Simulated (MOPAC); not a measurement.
**PM6-ORG run of C2H6KN (SMILES C[N](C)[K])**

Aim: the adiabatic ionisation energy of C2H6KN at PM6-ORG, from 2 runs. 

The results are computed with MOPAC 23.2.5.

7 further runs of the same task are left out: 7 set aside as unsound or not needed.

**1. The molecule**

C2H6KN: 10 atoms, total charge 0, spin state singlet. SMILES: `C[N](C)[K]`. All atoms were displaced at random from a relaxed shape. The run starts from this shape.

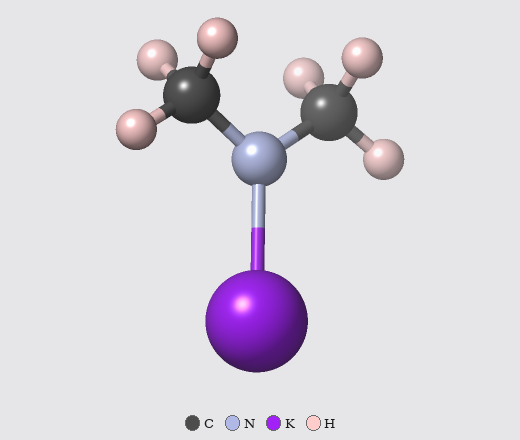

Viewed from a chosen angle; carbon dark grey, nitrogen light blue, potassium purple, hydrogen pink.

**2. A structure relaxation at PM6-ORG**

Input file run.mop:

```
pm6-org mullik bonds cycles=300 disp gnorm=0.05 aux(precision=6) threads=1
C2H6KN

C     -0.036670     1.140730    -0.295346
N     -0.537262    -0.159026    -0.046436
C      0.550024    -1.011554     0.342561
K     -2.839546    -0.842147    -0.273880
H      0.717085     1.194562    -1.093532
H     -0.851724     1.816542    -0.615268
H      0.460284     1.622344     0.575697
H      0.208520    -2.031927     0.560166
H      1.053728    -0.648773     1.254460
H      1.354129    -1.107172    -0.423061
```

Launch:

```
mopac run.mop
```

run.out:

```text
MOPAC v23.2.5
PM6-ORG CALCULATION RESULTS
[...]
 *  GNORM      - EXIT WHEN GRADIENT NORM DROPS BELOW 0.050
[...]
           Empirical Formula: C2 H6 N K  =    10 atoms
      MOLECULAR POINT GROUP   :   C2v
[...]
 CYCLE:     1 TIME:   0.008 TIME LEFT:  2.00D  GRAD.:    53.265 HEAT:  15.69524
[...]
 CYCLE:    32 TIME:   0.000 TIME LEFT:  2.00D  GRAD.:     0.038 HEAT:  13.53078
[...]
     SCF FIELD WAS ACHIEVED
[...]
                              SUM =         13.53078 KCAL/MOL = FINAL HEAT OF FORMATION
          TOTAL ENERGY            =       -510.78351 EV
          ELECTRONIC ENERGY       =      -1610.59823 EV
          CORE-CORE REPULSION     =       1099.81472 EV
          COSMO AREA              =        170.70 SQUARE ANGSTROMS
          COSMO VOLUME            =        191.08 CUBIC ANGSTROMS
          GRADIENT NORM           =          0.03849          =       0.01217 PER ATOM
          IONIZATION POTENTIAL    =          5.565557 EV
          HOMO LUMO ENERGIES (EV) =         -5.566  1.236
          NO. OF FILLED LEVELS    =         10
          MOLECULAR WEIGHT        =         83.1744         POINT GROUP:  C2v
[...]
                             CARTESIAN COORDINATES
   1    C       -0.014841282     1.176448622    -0.304811860
   2    N       -0.524276615    -0.159710805    -0.047937808
   3    C        0.575294513    -1.019680581     0.354850982
   4    K       -2.900200582    -0.864686033    -0.278090557
   5    H        0.741900298     1.234807835    -1.115591727
   6    H       -0.821392092     1.870017368    -0.608737806
   7    H        0.473015477     1.661236533     0.567188282
   8    H        0.233198536    -2.051255106     0.561422456
   9    H        1.100884569    -0.696264973     1.278206138
  10    H        1.381192775    -1.125282659    -0.401951260
           Empirical Formula: C2 H6 N K  =    10 atoms
[...]
              NET ATOMIC CHARGES AND DIPOLE CONTRIBUTIONS
  ATOM NO.   TYPE          CHARGE      No. of ELECS.   s-Pop       p-Pop
    1          C           0.030310        3.9697     0.98257     2.98712
    2          N          -0.872810        5.8728     1.78325     4.08956
    3          C           0.030360        3.9696     0.98255     2.98709
    4          K           0.798853        0.2011     0.00000     0.20115
    5          H           0.001904        0.9981     0.99810
    6          H           0.002440        0.9976     0.99756
    7          H           0.002280        0.9977     0.99772
    8          H           0.002511        0.9975     0.99749
    9          H           0.002170        0.9978     0.99783
   10          H           0.001982        0.9980     0.99802
 DIPOLE           X         Y         Z       TOTAL
 POINT-CHG.    -8.819    -2.617    -0.854     9.238
 HYBRID         0.736     0.218     0.065     0.771
 SUM           -8.082    -2.399    -0.788     8.468
[...]
 * JOB ENDED NORMALLY *
[...]
```

Wall time 0.1 s (1 thread of Intel Xeon Platinum 8375C at 2.90GHz (Ice Lake), shared host).

Steps, from the record of the run:

| step | energy from the first frame kept (eV) | largest force (eV/Å) |
| --- | --- | --- |
| 0 | 0.0000 | 1.4468 |
| 2 | -0.0547 | 0.7833 |
| 4 | -0.0774 | 0.4617 |
| 6 | -0.0874 | 0.4635 |
| 8 | -0.0900 | 0.4133 |
| 10 | -0.0933 | 0.0807 |
| 12 | -0.0936 | 0.0229 |
| 14 | -0.0937 | 0.0188 |
| 16 | -0.0938 | 0.0162 |
| 18 | -0.0938 | 0.0100 |
| 20 | -0.0938 | 0.0050 |
| 22 | -0.0939 | 0.0028 |
| 24 | -0.0939 | 0.0017 |
| 26 | -0.0939 | 0.0022 |
| 28 | -0.0939 | 0.0025 |
| 30 | -0.0939 | 0.0011 |
| 31 | -0.0939 | 0.0010 |

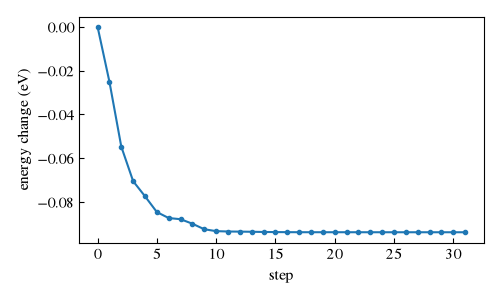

Energy along the run.

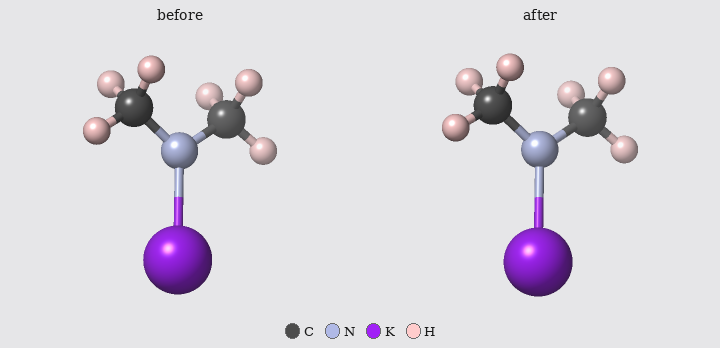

Before and after, at one scale.

After the run. Bond lengths: C1–N2 1.453 Å, N2–C3 1.453 Å, N2–K4 2.489 Å, C1–H5 1.111 Å, C1–H6 1.106 Å, C1–H7 1.111 Å, C3–H8 1.106 Å, C3–H9 1.111 Å, C3–H10 1.111 Å. Some angles: C1–N2–C3 109.1°, C1–N2–K4 125.4°, C3–N2–K4 125.5°, N2–C1–H5 114.6°, N2–C1–H6 111.7°, N2–C1–H7 114.6°, N2–C3–H8 111.7°, N2–C3–H9 114.6°, N2–C3–H10 114.6°, H5–C1–H6 105.3°.

**3. The doublet cation: a geometry optimisation at PM6-ORG**

Input file mol.mop:

```
CYCLES=300 CHARGE=1 DOUBLET GNORM=0.05 DISP PM6-ORG AUX(PRECISION=6) THREADS=1


C     -0.014841 1     1.176449 1    -0.304812 1
N     -0.524277 1    -0.159711 1    -0.047938 1
C      0.575295 1    -1.019681 1     0.354851 1
K     -2.900201 1    -0.864686 1    -0.278091 1
H      0.741900 1     1.234808 1    -1.115592 1
H     -0.821392 1     1.870017 1    -0.608738 1
H      0.473015 1     1.661237 1     0.567188 1
H      0.233199 1    -2.051255 1     0.561422 1
H      1.100885 1    -0.696265 1     1.278206 1
H      1.381193 1    -1.125283 1    -0.401951 1
```

Launch:

```
mopac mol.mop
```

mol.out (excerpt; [...] marks lines left out):

```text
MOPAC v23.2.5
PM6-ORG CALCULATION RESULTS
[...]
 *  GNORM      - EXIT WHEN GRADIENT NORM DROPS BELOW 0.050
[...]
           Empirical Formula: C2 H6 N K  =    10 atoms
      MOLECULAR POINT GROUP   :   C2v
[...]
 CYCLE:     1 TIME:   0.004 TIME LEFT:  2.00D  GRAD.:    62.584 HEAT:  129.5203
[...]
 CYCLE:    33 TIME:   0.000 TIME LEFT:  2.00D  GRAD.:     0.046 HEAT:  124.9327
[...]
     SCF FIELD WAS ACHIEVED
[...]
                              SUM =        124.93271 KCAL/MOL = FINAL HEAT OF FORMATION
          TOTAL ENERGY            =       -506.00754 EV
          ELECTRONIC ENERGY       =      -1599.93959 EV
          CORE-CORE REPULSION     =       1093.93205 EV
          COSMO AREA              =        175.99 SQUARE ANGSTROMS
          COSMO VOLUME            =        196.84 CUBIC ANGSTROMS
          GRADIENT NORM           =          0.04579          =       0.01448 PER ATOM
          IONIZATION POTENTIAL    =         14.085629 EV
          ALPHA SOMO LUMO (EV)    =        -14.086 -3.474
          BETA  SOMO LUMO (EV)    =        -14.626 -4.087
          NO. OF ALPHA ELECTRONS  =         10
          NO. OF BETA  ELECTRONS  =          9
          MOLECULAR WEIGHT        =         83.1744         POINT GROUP:  C2v
[...]
                             CARTESIAN COORDINATES
[...]
              NET ATOMIC CHARGES AND DIPOLE CONTRIBUTIONS
  ATOM NO.   TYPE          CHARGE      No. of ELECS.   s-Pop       p-Pop
    1          C          -0.078289        4.0783     0.99366     3.08463
    2          N          -0.263867        5.2639     1.79316     3.47071
    3          C          -0.078397        4.0784     0.99366     3.08474
    4          K           0.903114        0.0969     0.00000     0.09689
    5          H           0.093001        0.9070     0.90700
    6          H           0.073079        0.9269     0.92692
    7          H           0.092688        0.9073     0.90731
    8          H           0.072960        0.9270     0.92704
    9          H           0.092835        0.9072     0.90717
   10          H           0.092875        0.9071     0.90712
 DIPOLE           X         Y         Z       TOTAL
 POINT-CHG.    -4.901    -1.461    -0.474     5.136
 HYBRID         0.644     0.190     0.061     0.674
 SUM           -4.257    -1.271    -0.413     4.462
[...]
                    (S**2)  =    0.756931
[...]
 * JOB ENDED NORMALLY *
[...]
```

Run time: 0.1 s. Hardware: 1 thread of Intel Xeon Platinum 8375C at 2.90GHz (Ice Lake), shared host.

The path in brief:

| step | energy from the first frame kept (eV) | largest force (eV/Å) |
| --- | --- | --- |
| 0 | 0.0000 | 2.2307 |
| 2 | -0.0841 | 1.4178 |
| 4 | -0.1476 | 0.5214 |
| 6 | -0.1758 | 0.4489 |
| 8 | -0.1904 | 0.2788 |
| 10 | -0.1936 | 0.1741 |
| 12 | -0.1963 | 0.0548 |
| 14 | -0.1978 | 0.0440 |
| 16 | -0.1986 | 0.0399 |
| 18 | -0.1989 | 0.0219 |
| 20 | -0.1989 | 0.0072 |
| 22 | -0.1989 | 0.0026 |
| 24 | -0.1989 | 0.0024 |
| 26 | -0.1989 | 0.0021 |
| 28 | -0.1989 | 0.0035 |
| 30 | -0.1989 | 0.0018 |
| 32 | -0.1989 | 0.0010 |

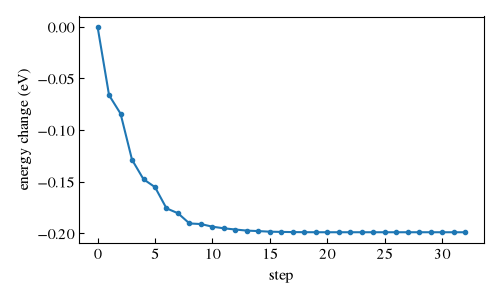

Energy along the run.

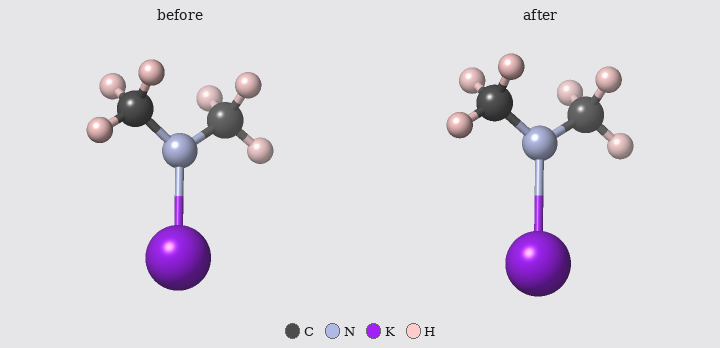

Before and after, at one scale.

After the run. Bond lengths: C1–N2 1.442 Å, N2–C3 1.442 Å, N2–K4 2.796 Å, C1–H5 1.113 Å, C1–H6 1.108 Å, C1–H7 1.112 Å, C3–H8 1.108 Å, C3–H9 1.112 Å, C3–H10 1.112 Å. Some angles: C1–N2–C3 112.5°, C1–N2–K4 123.8°, C3–N2–K4 123.7°, N2–C1–H5 113.4°, N2–C1–H6 112.1°, N2–C1–H7 113.6°, N2–C3–H8 112.1°, N2–C3–H9 113.6°, N2–C3–H10 113.5°, H5–C1–H6 106.2°.

**4. Summary of results**

Level: PM6-ORG.

| quantity | value |
| --- | --- |
| run 1, PM6-ORG: total energy at the end | -18.77095 Eh |
| run 1, PM6-ORG: dipole moment | 8.47 D |
| run 1, PM6-ORG: HOMO energy | -5.57 eV |
| run 1, PM6-ORG: LUMO energy | 1.24 eV |
| run 1, PM6-ORG: HOMO–LUMO gap | 6.80 eV |
| run 1, PM6-ORG: dispersion energy | -66.58 kJ/mol |
| run 1, PM6-ORG: heat of formation | 13.5 kcal/mol |
| doublet cation: total energy at the end | -18.59543 Eh |
| doublet cation: HOMO energy (over α and β) | -14.09 eV |
| doublet cation: LUMO energy (over α and β) | -4.09 eV |
| doublet cation: dispersion energy | -59.20 kJ/mol |
| doublet cation: heat of formation | 124.9 kcal/mol |
| doublet cation: ⟨S²⟩ | 0.757 |
| adiabatic ionisation energy (to the doublet cation, no zero-point term) | 4.831 eV |

The adiabatic ionisation energy (to the doublet cation, no zero-point term) is 4.83 eV (111 kcal/mol). The optimisation (run 1, PM6-ORG) took 31 steps and changed the energy by -0.094 eV. The optimisation (doublet cation) took 32 steps and changed the energy by -0.199 eV.
